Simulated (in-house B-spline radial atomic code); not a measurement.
The U⁸²⁺ ion in the configuration [Ne]. Method: scalar-relativistic (spin-free one-electron X2C) BP86, spin-polarised, spherical fractional occupations, Fermi nucleus, basis-set limit; computed with an in-house B-spline radial code. Radial functions and radii carry no picture-change correction.

Wanted: the radial probability densities P² of 2s and 2p, each times its occupation.

2p: outer maximum at 0.0399 bohr, ⟨r⟩ = 0.0516 bohr, 0 nodes, eigenvalue −26.20 keV; 2s: outer maximum at 0.0477 bohr, ⟨r⟩ = 0.0555 bohr, 1 node, eigenvalue −29.64 keV.

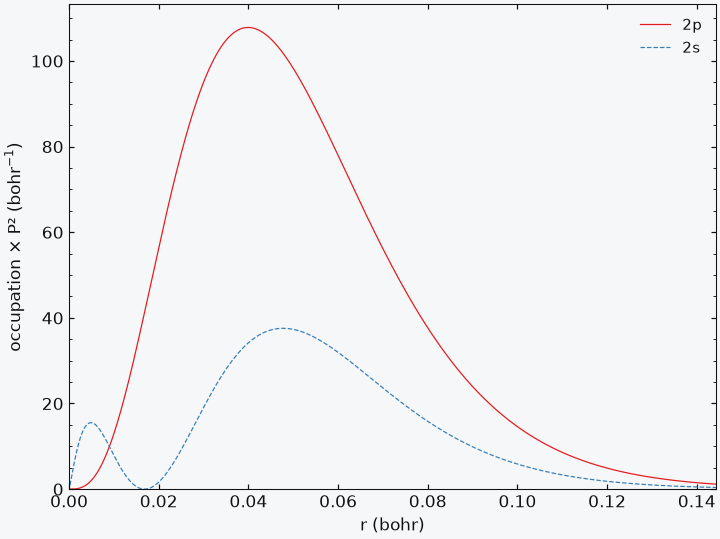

The calculation behind this took 0.12 s of wall time on one thread (processor not recorded).
